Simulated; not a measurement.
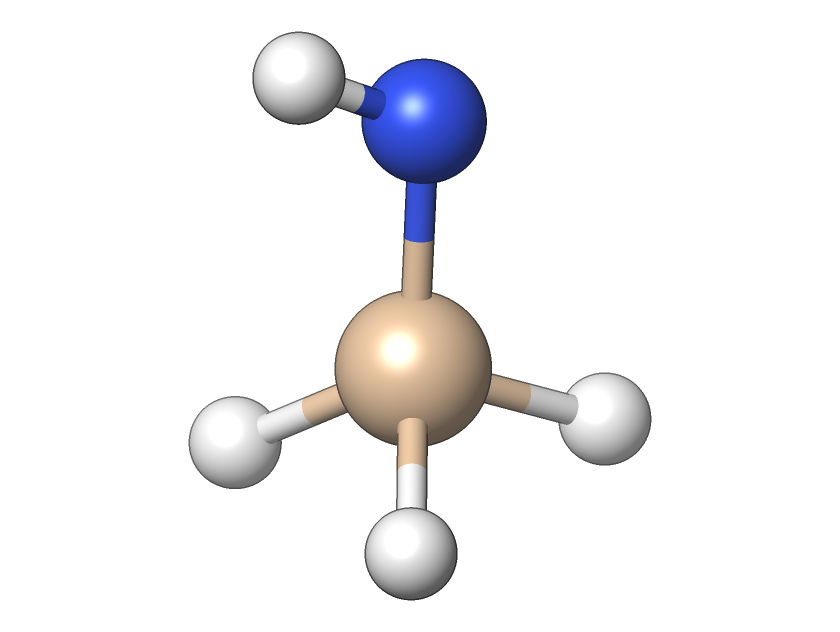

Figure made from data computed with an electronic-structure code.

Ball-and-stick drawing of a structure. Every bond is drawn as one stick, whatever its order. Colours: nitrogen blue, silicon light orange, hydrogen white.

State: charge −1, singlet.

Give the formula.

Answer. H₄NSi⁻, 6 atoms: 4 hydrogen, 1 nitrogen and 1 silicon.

Count the bonded pairs by element.

Answer. 3 Si–H, 1 N–Si, 1 N–H. Sticks follow a distance rule.

Which point group does it belong to?

Answer. Cs.

How many sets of symmetry-equivalent atoms are there?

Answer. 5: 1 N, 1 Si, 1 H, 2 H, 1 H.

The run behind this (6 atoms in its input) took 6.5 s of wall time on 2 threads of Arm Neoverse V2. The host was shared, so the time is rough. The program was a development build.
